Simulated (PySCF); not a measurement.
**RPA/6-31G run of CH3 (methyl radical)**

Aim: the vertical ionisation energy of CH3 (methyl radical) at RPA/6-31G, from 2 runs. The job is set up through a Python script.

Program for the calculation: PySCF 2.14.0.

### Step 1. The molecule

The species is CH3 (4 atoms), typed as a doublet with charge 0. SMILES: `[CH3]`. Geometry: relaxed at PBE0-D4/def2-TZVP.

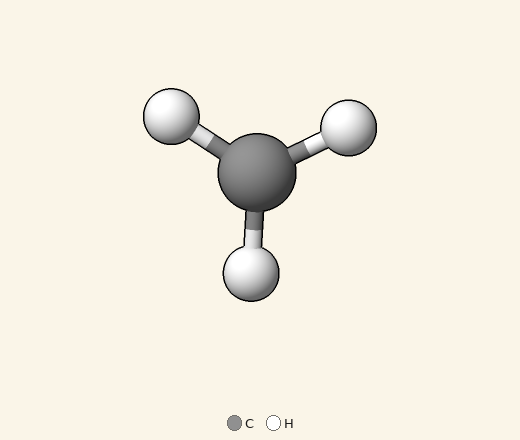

The structure, seen from a chosen angle (carbon grey, hydrogen white).

### Step 2. The energy at RPA/6-31G

calc.py reads:

```python
from pyscf import gto, scf
from pyscf.gw.urpa import URPA

mol = gto.M(
    atom=[
    ('C', (-0.000000, -0.000000, 0.000000)),
    ('H', (0.091200, 0.901900, 0.587200)),
    ('H', (-0.883200, -0.167600, -0.598700)),
    ('H', (0.792000, -0.734300, 0.011400)),
],
    max_memory=1860,
    verbose=3,
    spin=1,
    basis='6-31g',
)

mf = scf.UHF(mol)
mf.conv_tol = 1e-10
mf.kernel()
if not mf.converged:
    mf = mf.newton().run(mf.mo_coeff, mf.mo_occ)

rpa = URPA(mf, frozen=1)
rpa.kernel()
e_exx = mf.e_tot
etot = e_exx + rpa.e_corr
print(f'total energy: {etot:.8f} hartree')
```

Command:

```
$ OMP_NUM_THREADS=1 python calc.py
```

Log:

```text
converged SCF energy = -39.5465112858145  <S^2> = 0.76199658  2S+1 = 2.0119608
E(URPA) = -39.6479242169663  E_corr = -0.100671251206782  E_hf = -39.5472529657595
total energy: -39.64718254 hartree
```

Run time: 0.8 s. Hardware: 1 thread of Arm Neoverse V1, shared host; peak memory 0.12 GiB.

### Step 3. The singlet cation, same level

job.py reads:

```python
from pyscf import gto, scf
from pyscf.gw.rpa import RPA

mol = gto.M(
    atom='''
C        0.000000       0.000000       0.000000
H        0.091200       0.901900       0.587200
H       -0.883200      -0.167600      -0.598700
H        0.792000      -0.734300       0.011400
''',
    charge=1,
    basis='6-31g',
    max_memory=1860,
    verbose=3,
)

calc0 = scf.RHF(mol)
calc0.conv_tol = 1e-10
calc0.kernel()
if not calc0.converged:
    calc0 = calc0.newton().run(calc0.mo_coeff, calc0.mo_occ)

rpa = RPA(calc0, frozen=1)
rpa.kernel()
e_exx = calc0.e_tot
energy = e_exx + rpa.e_corr
print(f'total energy: {energy:.8f} hartree')
```

Command:

```
$ OMP_NUM_THREADS=1 python job.py
```

Log:

```text
converged SCF energy = -39.2161955950445
E(RPA) = -39.3081450982049  E_corr = -0.0912007722771459  E_hf = -39.2169443259278
total energy: -39.30739637 hartree
```

It took 0.74 s on 1 thread of Arm Neoverse V1, shared host; peak memory 0.12 GiB.

### Step 4. What came out

At RPA/6-31G, 1 core orbital frozen:

| quantity | value |
| --- | --- |
| doublet CH3: total energy | -39.64718 Eh |
| doublet CH3: dipole moment (Hartree–Fock density) | 0.00 D |
| doublet CH3: HOMO energy (Hartree–Fock orbitals) (highest over α and β) | -10.48 eV |
| doublet CH3: LUMO energy (Hartree–Fock orbitals) (lowest over α and β) | 4.16 eV |
| doublet CH3: RPA correlation energy (valence) | -100.7 mEh |
| doublet CH3: ⟨S²⟩ | 0.762 |
| singlet cation: total energy | -39.30740 Eh |
| singlet cation: HOMO energy (Hartree–Fock orbitals) | -25.99 eV |
| singlet cation: LUMO energy (Hartree–Fock orbitals) | -7.70 eV |
| singlet cation: HOMO–LUMO gap (Hartree–Fock orbitals) | 18.29 eV |
| singlet cation: RPA correlation energy (valence) | -91.2 mEh |
| vertical ionisation energy (to the singlet cation) | 9.246 eV |

What this shows: The vertical ionisation energy comes to 9.25 eV (213 kcal/mol).
